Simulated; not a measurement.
# Where the states of liquid 68TiO₂-32SiO₂ (mol %) at 3000 K lie

Liquid 68TiO₂-32SiO₂ (mol %) at 3000 K. The cell, 93 atoms, is a snapshot of molecular dynamics with a classical force field. Calculated with the PBE functional (a plane-wave cutoff of 420 eV and the Γ point alone). The curves show what each element contributes.

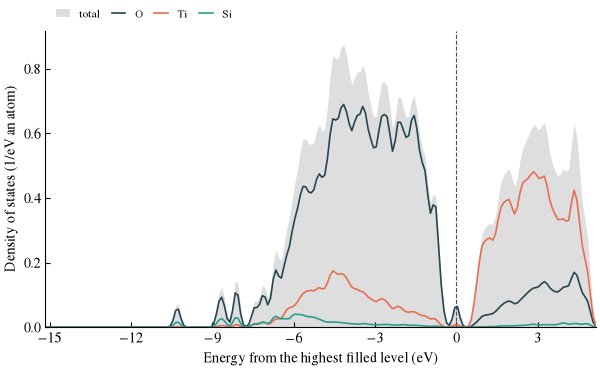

The gap between the highest filled and the lowest empty level is 0.7 eV. Only the Γ point was run; other k-points may narrow this a little. The uppermost 1.5 eV of filled states are almost all O p. In the first eV above the gap, Ti d has the largest share (about 85 %). PBE as a rule gives too small a gap. This cell is one sample of the disorder; single levels at the edges of the gap, and with them its width, differ from sample to sample.

The run (SCF and DOS, PBE, Ti21Si10O62, 93 atoms, k-mesh 1×1×1, cutoff 420 eV) took 15 s on 8 threads of Arm Neoverse V2, shared host.
